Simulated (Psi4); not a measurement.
# GaHClO (SMILES [O][GaH][Cl]) at UM06-2X/def2-SVPD

Aim: the vertical electron affinity of GaHClO at UM06-2X/def2-SVPD, from 2 runs. 

Program for the calculation: Psi4 1.11.

1 further run of the same task is left out (set aside as unsound or not needed).

## (1) The structure to begin with

GaHClO: 4 atoms, total charge 0, spin state doublet. SMILES: `[O][GaH][Cl]`. Geometry: relaxed at PBE0-D4/def2-TZVP.

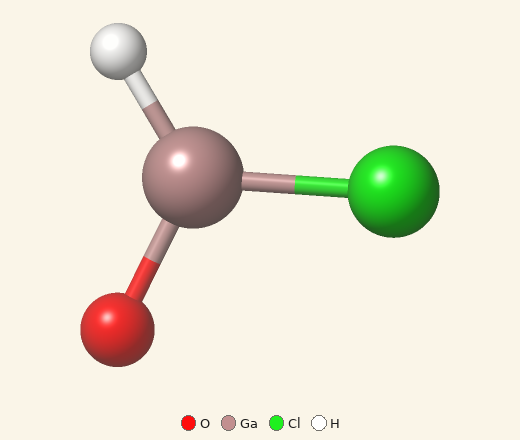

The structure, seen from a chosen angle (oxygen red, gallium pink, chlorine green, hydrogen white).

## (2) The energy at UM06-2X/def2-SVPD

job.in

```
memory 2.2 GB

molecule mol {
  0 2
  O     -3.28774551    -0.22242076    -0.40099988
  Ga     0.05839254     0.27268748    -0.11565124
  Cl     1.98553524    -2.94287049     1.33943788
  H      1.34869754     2.77884227    -0.86114819
  units au
  symmetry c1
}

set {
  basis                def2-SVPD
  reference            uks
  puream               true
  e_convergence        1e-09
  d_convergence        1e-08
  scf_type             pk
  dft_radial_points    99
  dft_spherical_points 590
  maxiter              100
}

result, w = energy("m06-2x", return_wfn=True)
```

Run with:

```sh
$ psi4 -n 1 job.in job.out
```

job.out:

```text
[...]
  Running in c1 symmetry.
[...]
  Nuclear repulsion =  240.936455086215517
[...]
  Multiplicity = 2
[...]
  Nalpha       = 29
  Nbeta        = 28
[...]
    Number of basis functions: 96
[...]
   @UKS iter   1: -2458.38373622539120   -2.00993e+00   2.66602e-02 ADIIS/DIIS
[...]
   @UKS iter  20: -2460.38823301950060   -5.45697e-12   8.98902e-09 DIIS
[...]
   @S^2 Observed:                7.549680439E-01
[...]
    Orbital Energies [Eh]
    ---------------------
    Alpha Occupied:
       1A   -374.757280     2A   -102.649257     3A    -46.663301
       4A    -41.435412     5A    -41.432602     6A    -41.431712
       7A    -19.700574     8A     -9.817070     9A     -7.542435
      10A     -7.538795    11A     -7.538273    12A     -5.817019
      13A     -4.095828    14A     -4.089945    15A     -4.086959
      16A     -1.113095    17A     -1.063043    18A     -1.058151
      19A     -1.054791    20A     -1.054271    21A     -1.021473
      22A     -0.911840    23A     -0.543477    24A     -0.506101
      25A     -0.457245    26A     -0.442171    27A     -0.425179
      28A     -0.404696    29A     -0.393901
    Alpha Virtual:
[...]
  @UKS Final Energy: -2460.38823301950060
   => Energetics <=
    Nuclear Repulsion Energy =            240.9364550862155170
    One-Electron Energy =               -3902.9870825600592070
    Two-Electron Energy =                1254.7204156520565448
    DFT Exchange-Correlation Energy =     -53.0580211977137211
    Empirical Dispersion Energy =           0.0000000000000000
    VV10 Nonlocal Energy =                  0.0000000000000000
    Total Energy =                      -2460.3882330195006034
[...]
 Multipole Moments:
 ------------------------------------------------------------------------------------
     Multipole            Electronic (a.u.)      Nuclear  (a.u.)        Total (a.u.)
 ------------------------------------------------------------------------------------
 L = 1.  Multiply by 2.5417464519 to convert [e a0] to [Debye]
 Dipole X            :          0.3287808            0.1307370            0.4595178
 Dipole Y            :          1.2487462           -0.5616012            0.6871450
 Dipole Z            :         -0.4130833            0.2243643           -0.1887190
 Magnitude           :                                                    0.8479031
[...]
```

It took 49 s on 1 thread of Intel Xeon at 2.60GHz (Ice Lake), shared host; peak memory 1 GiB.

## (3) The singlet anion: energy and gradient at M06-2X/def2-SVPD

run.py

```python
import psi4

psi4.set_memory(2200000000)
psi4.set_num_threads(1)
psi4.set_output_file('run.log', False)

molecule = psi4.geometry("""
-1 1
O     -1.739800    -0.117700    -0.212200
Ga     0.030900     0.144300    -0.061200
Cl     1.050700    -1.557300     0.708800
H      0.713700     1.470500    -0.455700
units angstrom
symmetry c1
no_reorient
no_com
""")

psi4.set_options({
    'basis': 'def2-SVPD',
    'puream': True,
    'e_convergence': 1e-09,
    'd_convergence': 1e-08,
    'scf_type': 'pk',
    'dft_radial_points': 99,
    'dft_spherical_points': 590,
})

e_tot, wfn = psi4.gradient('m06-2x', return_wfn=True)
psi4.oeprop(wfn, 'WIBERG_LOWDIN_INDICES', 'MAYER_INDICES', 'LOWDIN_CHARGES')
print('gradient / Eh bohr^-1')
print(e_tot.np.round(6))
print(f'energy = {wfn.energy():.10f} Eh')
```

Run with:

```sh
$ python run.py
```

run.log:

```text
[...]
  Running in c1 symmetry.
[...]
  Nuclear repulsion =  240.936454910321658
[...]
  Multiplicity = 1
[...]
  Nalpha       = 29
  Nbeta        = 29
[...]
    Number of basis functions: 96
[...]
   @RKS iter   1: -2458.67770690006591   -2.30389e+00   2.64185e-02 DIIS/ADIIS
[...]
   @RKS iter  14: -2460.48318984551042   -1.40972e-11   9.56695e-09 DIIS
[...]
    Orbital Energies [Eh]
    ---------------------
    Doubly Occupied:
       1A   -374.511312     2A   -102.457873     3A    -46.417585
       4A    -41.189891     5A    -41.187058     6A    -41.185557
       7A    -19.352752     8A     -9.626540     9A     -7.351356
      10A     -7.348666    11A     -7.348113    12A     -5.571912
      13A     -3.851057    14A     -3.845763    15A     -3.839833
      16A     -0.822752    17A     -0.821499    18A     -0.813860
      19A     -0.809596    20A     -0.808335    21A     -0.724378
      22A     -0.687576    23A     -0.321125    24A     -0.242135
      25A     -0.226708    26A     -0.217346    27A     -0.132055
      28A     -0.090840    29A     -0.086696
[...]
  @RKS Final Energy: -2460.48318984551042
   => Energetics <=
    Nuclear Repulsion Energy =            240.9364549103216575
    One-Electron Energy =               -3916.6934108963228027
    Two-Electron Energy =                1268.4752169017465349
    DFT Exchange-Correlation Energy =     -53.2014507612559129
    Empirical Dispersion Energy =           0.0000000000000000
    VV10 Nonlocal Energy =                  0.0000000000000000
    Total Energy =                      -2460.4831898455104238
[...]
 Multipole Moments:
 ------------------------------------------------------------------------------------
     Multipole            Electronic (a.u.)      Nuclear  (a.u.)        Total (a.u.)
 ------------------------------------------------------------------------------------
 L = 1.  Multiply by 2.5417464519 to convert [e a0] to [Debye]
 Dipole X            :         -8.6865294           10.6110012            1.9244718
 Dipole Y            :         41.5070951          -40.5760104            0.9310847
 Dipole Z            :        -15.1666752           15.1161083           -0.0505670
 Magnitude           :                                                    2.1384732
[...]
  -Total Gradient:
     Atom            X                  Y                   Z
    ------   -----------------  -----------------  -----------------
       1       -0.040958540120    -0.008579311719    -0.002576907032
       2        0.084962263696    -0.010544567714     0.015789426884
       3       -0.028041724263     0.027058959750    -0.013903107476
       4       -0.015961689036    -0.008038542427     0.000729023025
[...]
```

On the terminal:

```text
gradient / Eh bohr^-1
[[-0.040959 -0.008579 -0.002577]
 [ 0.084962 -0.010545  0.015789]
 [-0.028042  0.027059 -0.013903]
 [-0.015962 -0.008039  0.000729]]
energy = -2460.4831898455 Eh
```

It took 31 s on 1 thread of Intel Xeon at 2.60GHz (Ice Lake), shared host; peak memory 1 GiB.

## (4) Outcome

Level: UM06-2X/def2-SVPD.

```
                                                            quantity           value
                                        doublet GaHClO: total energy  -2460.38823 Eh
                                       doublet GaHClO: dipole moment          2.16 D
                  doublet GaHClO: HOMO energy (highest over α and β)       -10.59 eV
                   doublet GaHClO: LUMO energy (lowest over α and β)        -3.05 eV
                                                doublet GaHClO: ⟨S²⟩           0.755
                                         singlet anion: total energy  -2460.48319 Eh
                                          singlet anion: HOMO energy        -2.36 eV
                                          singlet anion: LUMO energy         3.95 eV
singlet anion: HOMO–LUMO gap (to an unbound level, set by the basis)         6.31 eV
                             singlet anion: largest force on an atom      4.477 eV/Å
                   vertical electron affinity (to the singlet anion)        2.584 eV
```

**Reading.** At fixed nuclei the extra electron is bound by 2.58 eV (249 kJ/mol).
